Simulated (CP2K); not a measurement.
# CH2FGeN (SMILES [F][GeH]1[CH]=[N]1): AM1

Aim: the vertical singlet–triplet gap of CH2FGeN at AM1, from 2 runs. 

The calculation is run with CP2K 2026.2.

## 1. The structure to begin with

CH2FGeN has 6 atoms, charge 0, and is taken as a singlet. As SMILES, `[F][GeH]1[CH]=[N]1`. Geometry: a rough force-field guess.

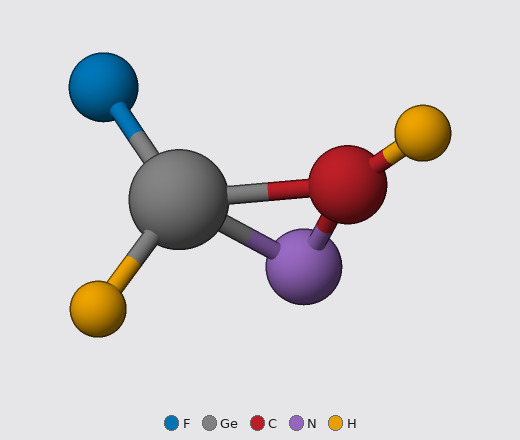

Viewed from a chosen angle; fluorine blue, germanium grey, carbon red, nitrogen purple, hydrogen amber.

## 2. Energy and gradient at AM1

The input, gas.inp:

```
&FORCE_EVAL
 METHOD QS
 &DFT
  &QS
   METHOD AM1
   EPS_DEFAULT 1.0E-10
   &SE
    &COULOMB
     CUTOFF [angstrom] 50
     RC_RANGE [angstrom] 0
    &END COULOMB
    &EXCHANGE
     CUTOFF [angstrom] 50
     RC_RANGE [angstrom] 0
    &END EXCHANGE
   &END SE
  &END QS
  &POISSON
   PERIODIC NONE
   POISSON_SOLVER ANALYTIC
  &END POISSON
  &SCF
   SCF_GUESS ATOMIC
   EPS_SCF 1.0E-06
   MAX_SCF 100
   ADDED_MOS 2
   &DIAGONALIZATION
    ALGORITHM STANDARD
   &END DIAGONALIZATION
   &MIXING
    METHOD DIRECT_P_MIXING
    ALPHA 0.4
   &END MIXING
  &END SCF
  &PRINT
   &MOMENTS
    PERIODIC F
    REFERENCE COM
    MAX_MOMENT 1
   &END MOMENTS
   &MO ON
    ENERGIES T
    OCCUPATION_NUMBERS T
    NDIGITS 6
    &EACH
     QS_SCF 0
    &END EACH
    ADD_LAST NUMERIC
   &END MO
   &HIRSHFELD OFF
   &END HIRSHFELD
  &END PRINT
 &END DFT
 &SUBSYS
  &CELL
   ABC 12.8 12.5 13.3
   PERIODIC NONE
  &END CELL
  &COORD
   UNIT bohr
   F      3.2471164    -2.3459060     0.7430403
   Ge     1.0189403    -0.2029566    -0.7700634
   C     -1.4847578     0.9418395     1.1963856
   N     -1.9418826    -1.1880708    -0.1662959
   H      1.2190623     0.2876163    -3.6821314
   H     -1.9789212     2.3861572     2.5915704
  &END COORD
  &TOPOLOGY
   &CENTER_COORDINATES
   &END CENTER_COORDINATES
  &END TOPOLOGY
 &END SUBSYS
 &PRINT
  &FORCES ON
  &END FORCES
 &END PRINT
&END FORCE_EVAL

&GLOBAL
 PROJECT gas
 RUN_TYPE ENERGY_FORCE
 PRINT_LEVEL MEDIUM
&END GLOBAL
```

Command:

```
$ OMP_NUM_THREADS=1 cp2k.psmp -i gas.inp -o gas.out
```

Output:

```text
CP2K| version string:                                       CP2K version 2026.2
 CP2K| Input file name                                                   gas.inp

[... 203 lines left out ...]
  *** SCF run converged in    18 steps ***
[... 9 lines left out ...]
  Heat of formation [kcal/mol]:                                38.07342210336915
[... 25 lines left out ...]
 SE_DIPOLE| Moment [a.u.]           0.14441492      -1.23924738       0.08139554
[... 1 line left out ...]
 SE_DIPOLE| Derivative [a.u.]       0.00000000       0.00000000       0.00000000
[... 45 lines left out ...]
 -------------------------------------------------------------------------------
```

It took 0.24 s on 1 thread of Arm Neoverse V2, shared host.

## 3. The triplet

The input, job.inp:

```
&GLOBAL
    PROJECT_NAME job
    RUN_TYPE ENERGY_FORCE
    PRINT_LEVEL MEDIUM
&END GLOBAL
&FORCE_EVAL
    METHOD QUICKSTEP
    &DFT
        CHARGE 0
        MULTIPLICITY 3
        UKS T
        &QS
            METHOD AM1
            EPS_DEFAULT 1.0E-10
            &SE
                &COULOMB
                    CUTOFF [angstrom] 50
                    RC_RANGE [angstrom] 0
                &END COULOMB
                &EXCHANGE
                    CUTOFF [angstrom] 50
                    RC_RANGE [angstrom] 0
                &END EXCHANGE
            &END SE
        &END QS
        &POISSON
            PERIODIC NONE
            POISSON_SOLVER ANALYTIC
        &END POISSON
        &SCF
            SCF_GUESS ATOMIC
            EPS_SCF 1.0E-06
            MAX_SCF 100
            ADDED_MOS 8
            &DIAGONALIZATION
                ALGORITHM STANDARD
            &END DIAGONALIZATION
            &MIXING
                METHOD DIRECT_P_MIXING
                ALPHA 0.4
            &END MIXING
        &END SCF
        &PRINT
            &MOMENTS
                PERIODIC F
                REFERENCE COM
                MAX_MOMENT 1
            &END MOMENTS
            &MO ON
                ENERGIES T
                OCCUPATION_NUMBERS T
                NDIGITS 6
                &EACH
                    QS_SCF 0
                &END EACH
                ADD_LAST NUMERIC
            &END MO
            &HIRSHFELD OFF
            &END HIRSHFELD
        &END PRINT
    &END DFT
    &SUBSYS
        &CELL
            ABC [angstrom] 12.8 12.5 13.3
            PERIODIC NONE
        &END CELL
        &COORD
            UNIT bohr
            F      3.2471164    -2.3459060     0.7430403
            Ge     1.0189403    -0.2029566    -0.7700634
            C     -1.4847578     0.9418395     1.1963856
            N     -1.9418826    -1.1880708    -0.1662959
            H      1.2190623     0.2876163    -3.6821314
            H     -1.9789212     2.3861572     2.5915704
        &END COORD
        &TOPOLOGY
            &CENTER_COORDINATES
            &END CENTER_COORDINATES
        &END TOPOLOGY
    &END SUBSYS
    &PRINT
        &FORCES ON
        &END FORCES
    &END PRINT
&END FORCE_EVAL
```

Command:

```
$ OMP_NUM_THREADS=1 cp2k.psmp -i job.inp > job.out 2>&1
```

Output:

```text
CP2K| version string:                                       CP2K version 2026.2
 CP2K| Input file name                                                   job.inp

[... 38 lines left out ...]
 *** WARNING in qs_environment.F:2210 :: More added MOs requested than     ***
[... 156 lines left out ...]
  Step     Update method      Time    Convergence         Total energy    Change
[... 46 lines left out ...]
  Total energy [eV]:                                         -924.98396918658159
[... 39 lines left out ...]
 SE_DIPOLE| Dipole type                                             non-periodic
[... 1 line left out ...]
 SE_DIPOLE| Moment [Debye]         -1.47417901      -2.73518228       1.23314708
[... 43 lines left out ...]
 dbcsr_finalize                    1309 11.2    0.002    0.002    0.008    0.008
[... 2 lines left out ...]
 -------------------------------------------------------------------------------
```

Run time: 0.28 s. Hardware: 1 thread of Arm Neoverse V2, shared host.

## 4. Results

Level: AM1.

| quantity | value |
| --- | --- |
| singlet: total energy | -34.06273 Eh |
| singlet: dipole moment | 3.18 D |
| singlet: HOMO energy | -10.06 eV |
| singlet: LUMO energy | -0.31 eV |
| singlet: HOMO–LUMO gap | 9.75 eV |
| singlet: heat of formation | 38.1 kcal/mol |
| singlet: largest force on an atom | 9.897 eV/Å |
| triplet: total energy | -33.99254 Eh |
| triplet: dipole moment | 3.34 D |
| triplet: HOMO energy (highest over α and β) | -8.39 eV |
| triplet: LUMO energy (lowest over α and β) | -2.71 eV |
| triplet: heat of formation | 82.1 kcal/mol |
| triplet: largest force on an atom | 9.559 eV/Å |
| vertical energy of the triplet above the singlet | 1.910 eV |

At this shape the triplet lies 1.91 eV (184 kJ/mol) above the singlet. The largest force (singlet) is 9.90 eV/Å: the shape isn't a stationary point for this species at this level. Mulliken charges (singlet) run from -0.44 on F1 to +0.91 on Ge2. Mulliken charges (triplet) run from -0.60 on C3 to +1.30 on Ge2.
